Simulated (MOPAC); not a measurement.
## Run report: SiNH2Cl2, geometry relaxation (part 1 of 2)

System: SiNH2Cl2, multiplicity 2, SMILES [NH][SiH](Cl)Cl.
Method: MNDO, unrestricted (MOPAC 23.2.5).

The atoms were displaced at random from an optimised geometry.

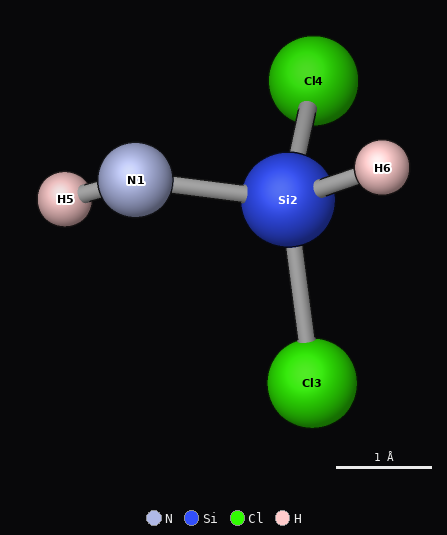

The input geometry (ball-and-stick view, seen at a tilt; atoms are numbered from 1 in the order of the input). Bond lengths as drawn: Cl–Si 2.03 to 2.05 Å, H–N 1.03 Å, H–Si 1.46 Å and N–Si 1.73 Å.

Summary

| quantity | value |
| --- | --- |
| outcome | converged |
| total energy | −38.009011 hartree |
| dispersion energy | 0.000000 hartree |
| heat of formation | −50.53 kcal/mol |
| basis functions | 18 |
| largest force | 0.000 eV/Å |
| ⟨S²⟩ | 0.755 |
| dipole moment | 1.85 D |
| hardware | 1 thread of Arm Neoverse V2, 24 GiB of memory available, shared host |
| peak memory | 0.089 GiB |

Notes

MOPAC's energies along a path are heats of formation.

Input (input.mop)
```
MNDO PRECISE DOUBLET MULLIK CYCLES=300 GNORM=0.01 DISP AUX(PRECISION=6) T=10M THREADS=1
Cl2H2NSi
[NH][SiH](Cl)Cl
N      1.391569 1    -0.207146 1    -0.159957 1
Si    -0.255647 1     0.045838 1     0.319249 1
Cl    -0.919455 1     1.783895 1    -0.480930 1
Cl    -1.392045 1    -1.529770 1    -0.327732 1
H      1.522349 1    -0.292976 1    -1.180297 1
H     -0.364565 1     0.120822 1     1.771636 1
```

Run as:
```bash
mopac input.mop
```

What the program printed
```
MOPAC v23.2.5
MNDO CALCULATION RESULTS

 *  MNDO       - The MNDO Hamiltonian to be used
 *  DOUBLET    - SPIN STATE DEFINED AS A DOUBLET
 *  PRECISE    - TIGHTER CRITERIA TO BE USED
 *  THREADS=1  - MULTI-THREADING NOT USED
 *  CYCLES=    - DO A MAXIMUM OF 300 STEPS
 *  GNORM      - EXIT WHEN GRADIENT NORM DROPS BELOW 0.010
 *  AUX        - OUTPUT AUXILIARY INFORMATION
 *  DISP       - PRINT DISPERSION AND HYDROGEN BOND ENERGIES
 *  MULLIK     - THE MULLIKEN ANALYSIS TO BE PERFORMED
MNDO PRECISE DOUBLET MULLIK CYCLES=300 GNORM=0.01 DISP AUX(PRECISION=6) T=10M THREADS=1
 Cl2H2NSi
 [NH][SiH](Cl)Cl
   ATOM   CHEMICAL          X               Y               Z
  NUMBER   SYMBOL      (ANGSTROMS)     (ANGSTROMS)     (ANGSTROMS)

     1       N          1.39156900  *  -0.20714600  *  -0.15995700  *
     2      Si         -0.25564700  *   0.04583800  *   0.31924900  *
     3      Cl         -0.91945500  *   1.78389500  *  -0.48093000  *
     4      Cl         -1.39204500  *  -1.52977000  *  -0.32773200  *
     5       H          1.52234900  *  -0.29297600  *  -1.18029700  *
     6       H         -0.36456500  *   0.12082200  *   1.77163600  *

          CARTESIAN COORDINATES

    NO.       ATOM           X           Y           Z

     1         N          1.3916     -0.2071     -0.1600
     2        Si         -0.2556      0.0458      0.3192
     3        Cl         -0.9195      1.7839     -0.4809
     4        Cl         -1.3920     -1.5298     -0.3277
     5         H          1.5223     -0.2930     -1.1803
     6         H         -0.3646      0.1208      1.7716

           Empirical Formula: H2 N Si Cl2  =     6 atoms

      MOLECULAR POINT GROUP   :   Cs

 DOUBLET STATE CALCULATION

          UHF CALCULATION, NO. OF ALPHA ELECTRONS =   13
                           NO. OF BETA  ELECTRONS =   12

          Geometry optimization using EF

          DIAGONAL MATRIX USED AS START HESSIAN
```

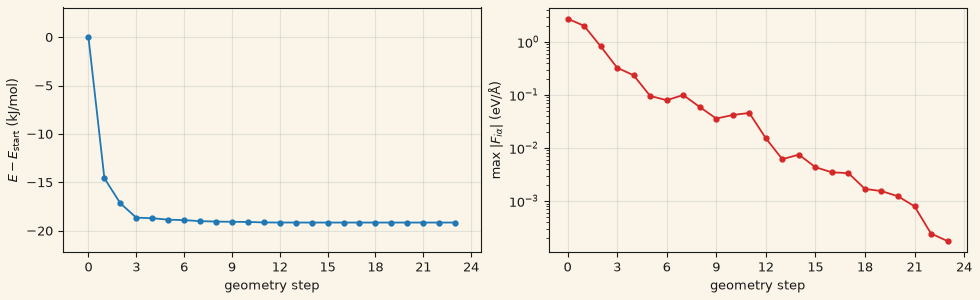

Progress of the relaxation, step by step (steps are counted from 0).

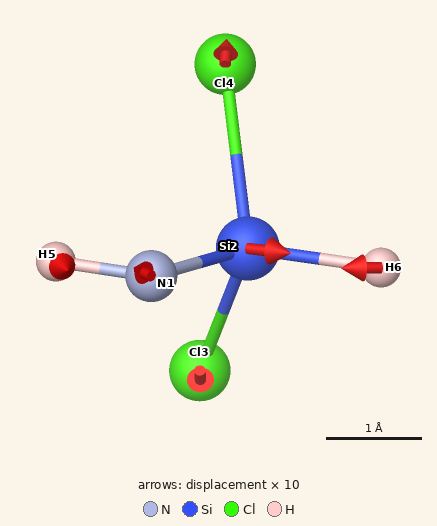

The starting structure with the displacements as red arrows, magnified 10 times (ball-and-stick view, seen at a tilt). The two geometries are laid on each other by the best rigid fit. Over 23 geometry steps the energy falls by 19.2 kJ/mol. The largest force component goes from 2.8 to 0.00018 eV/Å. The largest move after the best rigid fit is that of Si2, 0.052 Å. Largest moves by element: Si 0.052 Å, H 0.051 Å, Cl 0.048 Å, N 0.031 Å. Among the contacts that change: Si2–H6 1.458 → 1.370 Å, Si2–Cl3 2.025 → 2.097 Å, Si2–Cl4 2.048 → 2.097 Å, N1–H5 1.032 → 0.989 Å. Among the angles that change: Si2–N1–H5 113.9° → 120.4°, Cl3–Si2–Cl4 110.7° → 108.4°, N1–Si2–H6 110.7° → 112.9°. (Atoms are counted from 1 in the order of the input.)

```
 CYCLE:     1 TIME:   0.000 TIME LEFT: 10.00M  GRAD.:   104.051 HEAT: -45.94918
 CYCLE:     2 TIME:   0.008 TIME LEFT: 10.00M  GRAD.:    68.728 HEAT: -49.43236
 CYCLE:     3 TIME:   0.000 TIME LEFT: 10.00M  GRAD.:    33.990 HEAT: -50.05066
 CYCLE:     4 TIME:   0.008 TIME LEFT: 10.00M  GRAD.:    12.011 HEAT: -50.40521
 CYCLE:     5 TIME:   0.000 TIME LEFT: 10.00M  GRAD.:    10.529 HEAT: -50.41985
 CYCLE:     6 TIME:   0.000 TIME LEFT: 10.00M  GRAD.:     3.470 HEAT: -50.45488
 CYCLE:     7 TIME:   0.008 TIME LEFT: 10.00M  GRAD.:     3.119 HEAT: -50.46646
 CYCLE:     8 TIME:   0.000 TIME LEFT: 10.00M  GRAD.:     4.275 HEAT: -50.49123
 CYCLE:     9 TIME:   0.000 TIME LEFT: 10.00M  GRAD.:     2.715 HEAT: -50.50233
 CYCLE:    10 TIME:   0.008 TIME LEFT: 10.00M  GRAD.:     1.721 HEAT: -50.50780
 CYCLE:    11 TIME:   0.000 TIME LEFT: 10.00M  GRAD.:     1.898 HEAT: -50.51113
 CYCLE:    12 TIME:   0.000 TIME LEFT: 10.00M  GRAD.:     1.841 HEAT: -50.52362
 CYCLE:    13 TIME:   0.000 TIME LEFT: 10.00M  GRAD.:     0.696 HEAT: -50.52560
 CYCLE:    14 TIME:   0.000 TIME LEFT: 10.00M  GRAD.:     0.349 HEAT: -50.52604
 CYCLE:    15 TIME:   0.008 TIME LEFT: 10.00M  GRAD.:     0.378 HEAT: -50.52622
 CYCLE:    16 TIME:   0.000 TIME LEFT: 10.00M  GRAD.:     0.223 HEAT: -50.52640
 CYCLE:    17 TIME:   0.000 TIME LEFT: 10.00M  GRAD.:     0.162 HEAT: -50.52646
 CYCLE:    18 TIME:   0.000 TIME LEFT: 10.00M  GRAD.:     0.146 HEAT: -50.52651
 CYCLE:    19 TIME:   0.000 TIME LEFT: 10.00M  GRAD.:     0.086 HEAT: -50.52653
 CYCLE:    20 TIME:   0.008 TIME LEFT: 10.00M  GRAD.:     0.070 HEAT: -50.52655
 CYCLE:    21 TIME:   0.000 TIME LEFT: 10.00M  GRAD.:     0.056 HEAT: -50.52655
 CYCLE:    22 TIME:   0.000 TIME LEFT: 10.00M  GRAD.:     0.028 HEAT: -50.52656
 CYCLE:    23 TIME:   0.008 TIME LEFT: 10.00M  GRAD.:     0.012 HEAT: -50.52656
 CYCLE:    24 TIME:   0.000 TIME LEFT: 10.00M  GRAD.:     0.008 HEAT: -50.52656

     GRADIENT =  0.00771 IS LESS THAN CUTOFF =  0.01000

 -------------------------------------------------------------------------------
 MNDO PRECISE DOUBLET MULLIK CYCLES=300 GNORM=0.01 DISP AUX(PRECISION=6) T=10M THREADS=1
 Cl2H2NSi
 [NH][SiH](Cl)Cl

     GEOMETRY OPTIMISED USING EIGENVECTOR FOLLOWING (EF).
     SCF FIELD WAS ACHIEVED

                              MNDO CALCULATION

          FINAL HEAT OF FORMATION =        -50.52656 KCAL/MOL =    -211.40312 KJ/MOL

          TOTAL ENERGY            =     -23851.01477 KCAL/MOL = ELECTRONIC ENERGY + CORE-CORE REPULSION
          ENERGY OF ATOMS         =      23800.48821 KCAL/MOL
                              SUM =        -50.52656 KCAL/MOL
          DISPERSION ENERGY       =          0.00000 KCAL/MOL
                              SUM =        -50.52656 KCAL/MOL = FINAL HEAT OF FORMATION

          TOTAL ENERGY            =      -1034.27789 EV
          ELECTRONIC ENERGY       =      -2282.58525 EV
          CORE-CORE REPULSION     =       1248.30735 EV
          COSMO AREA              =        124.62 SQUARE ANGSTROMS
          COSMO VOLUME            =        115.37 CUBIC ANGSTROMS

          GRADIENT NORM           =          0.00771          =       0.00315 PER ATOM
          IONIZATION POTENTIAL    =         11.619354 EV
          ALPHA SOMO LUMO (EV)    =        -12.369 -0.857
          BETA  SOMO LUMO (EV)    =        -11.619 -1.520
          NO. OF ALPHA ELECTRONS  =         13
          NO. OF BETA  ELECTRONS  =         12
          MOLECULAR WEIGHT        =        115.0140         POINT GROUP:  Cs

          MOLECULAR DIMENSIONS (Angstroms)

            Atom       Atom       Distance
            H     6    H     5     3.48257
           Cl     4   Cl     3     3.40141
           Cl     4    N     1     2.27266

          SCF CALCULATIONS        =         28

          WALL-CLOCK TIME         =      0.062 SECONDS
          COMPUTATION TIME        =      0.033 SECONDS

   ATOM   CHEMICAL          X               Y               Z
  NUMBER   SYMBOL      (ANGSTROMS)     (ANGSTROMS)     (ANGSTROMS)

     1       N          1.38845513  *  -0.21137483  *  -0.18002600  *
     2      Si         -0.23622568  *   0.03921157  *   0.36903413  *
     3      Cl         -0.93526841  *   1.81544468  *  -0.49883056  *
     4      Cl         -1.40678773  *  -1.54947845  *  -0.34112001  *
     5       H          1.58086998  *  -0.30697227  *  -1.14497804  *
     6       H         -0.33277429  *   0.11533338  *   1.73389554  *

                             CARTESIAN COORDINATES

   1    N        1.388455132    -0.211374831    -0.180026003
   2   Si       -0.236225680     0.039211574     0.369034131
   3   Cl       -0.935268407     1.815444683    -0.498830555
   4   Cl       -1.406787732    -1.549478450    -0.341120013
   5    H        1.580869982    -0.306972265    -1.144978036
   6    H       -0.332774291     0.115333384     1.733895536

           Empirical Formula: H2 N Si Cl2  =     6 atoms

      MOLECULAR POINT GROUP   :   Cs

          ALPHA EIGENVALUES
 -33.52210 -25.75252 -24.92207 -20.14657 -17.08326 -15.27969 -14.81870 -13.64416
 -13.33267 -13.10619 -13.01419 -12.94675 -12.36925  -0.85693  -0.34575   0.75593
   1.14190   4.56842

           BETA EIGENVALUES
 -31.21570 -25.56571 -24.88173 -19.98762 -16.57128 -14.92922 -14.76732 -13.50184
 -13.28369 -13.03328 -12.91686 -11.61935  -1.52031  -0.81225   0.65775   0.84611
   1.53484   5.04374

              NET ATOMIC CHARGES AND DIPOLE CONTRIBUTIONS

  ATOM NO.   TYPE          CHARGE      No. of ELECS.   s-Pop       p-Pop
    1          N          -0.464486        5.4645     1.76996     3.69452
    2         Si           1.488125        2.5119     1.02693     1.48494
    3         Cl          -0.457408        7.4574     1.98671     5.47070
    4         Cl          -0.459035        7.4590     1.98673     5.47231
    5          H           0.131051        0.8689     0.86895
    6          H          -0.238248        1.2382     1.23825
 DIPOLE           X         Y         Z       TOTAL
 POINT-CHG.     1.746    -0.146     2.183     2.799
 HYBRID        -0.376    -0.017    -0.957     1.029
 SUM            1.370    -0.163     1.225     1.845

          ATOMIC ORBITAL ELECTRON POPULATIONS

     Atom    s        px        py        pz
    1  N   1.76996   1.45309   0.98991   1.25152
    2 Si   1.02693   0.49635   0.43682   0.55177
    3 Cl   1.98671   1.93266   1.63047   1.90757
    4 Cl   1.98673   1.83638   1.70123   1.93470
    5  H   0.86895
    6  H   1.23825

                    (SZ)    =    0.500000
                    (S**2)  =    0.755383

          ATOMIC ORBITAL SPIN POPULATIONS

    Atom   Total    s     px     py     pz
         Atomic
    1  N  1.0576  0.028  0.053  0.953  0.024
    2 Si -0.0515 -0.008 -0.029 -0.005 -0.009
    3 Cl  0.0180 -0.000  0.004  0.010  0.004
    4 Cl  0.0160 -0.000  0.007  0.006  0.003
    5  H -0.0329 -0.033
    6  H -0.0072 -0.007

           MULLIKEN POPULATION ANALYSIS

        MULLIKEN POPULATIONS AND CHARGES

      NO.  ATOM   POPULATION      CHARGE
        1    N     5.579312     -0.579312
        2   Si     2.295549      1.704451
        3   Cl     7.505291     -0.505291
        4   Cl     7.506863     -0.506863
        5    H     0.822948      0.177052
        6    H     1.290037     -0.290037

 *                    *
 * JOB ENDED NORMALLY *
 *                    *

 TOTAL JOB TIME:             0.07 SECONDS

 == MOPAC DONE ==
```

Trajectory as extended XYZ (Å, eV, eV/Å), 24 frames, from step=0 to step=23
```
6
Properties=species:S:1:pos:R:3:forces:R:3 step=0 energy=-1.99255
N     1.3916   -0.2071   -0.1600    0.1975  -0.1632  -2.0134
Si   -0.2556    0.0458    0.3192    0.6674  -0.3663   2.7591
Cl   -0.9195    1.7839   -0.4809   -0.4747   1.2261  -0.6377
Cl   -1.3920   -1.5298   -0.3277   -0.5270  -0.7365  -0.3812
H     1.5223   -0.2930   -1.1803    0.0368   0.1060   1.6990
H    -0.3646    0.1208    1.7716    0.0999  -0.0660  -1.4258
6
Properties=species:S:1:pos:R:3:forces:R:3 step=1 energy=-2.14359
N     1.3947   -0.2098   -0.1977   -0.8560   0.2363   2.0176
Si   -0.2481    0.0394    0.3844    0.6804  -0.0735  -0.2968
Cl   -0.9237    1.8051   -0.5013   -0.0843   0.1640  -0.0484
Cl   -1.3968   -1.5437   -0.3431   -0.1251  -0.1539  -0.0406
H     1.5237   -0.2911   -1.1382    0.3429  -0.1695  -1.7931
H    -0.3646    0.1198    1.7385    0.0420  -0.0035   0.1613
6
Properties=species:S:1:pos:R:3:forces:R:3 step=2 energy=-2.17040
N     1.3855   -0.2076   -0.1829    0.0991  -0.0865  -0.8034
Si   -0.2337    0.0344    0.3913   -0.1790   0.1484  -0.6838
Cl   -0.9272    1.8158   -0.5060    0.0624  -0.1819   0.1211
Cl   -1.4014   -1.5508   -0.3456    0.0399   0.0466   0.0527
H     1.5271   -0.2937   -1.1777   -0.0440   0.0627   0.8313
H    -0.3616    0.1188    1.7287    0.0217   0.0107   0.4822
```
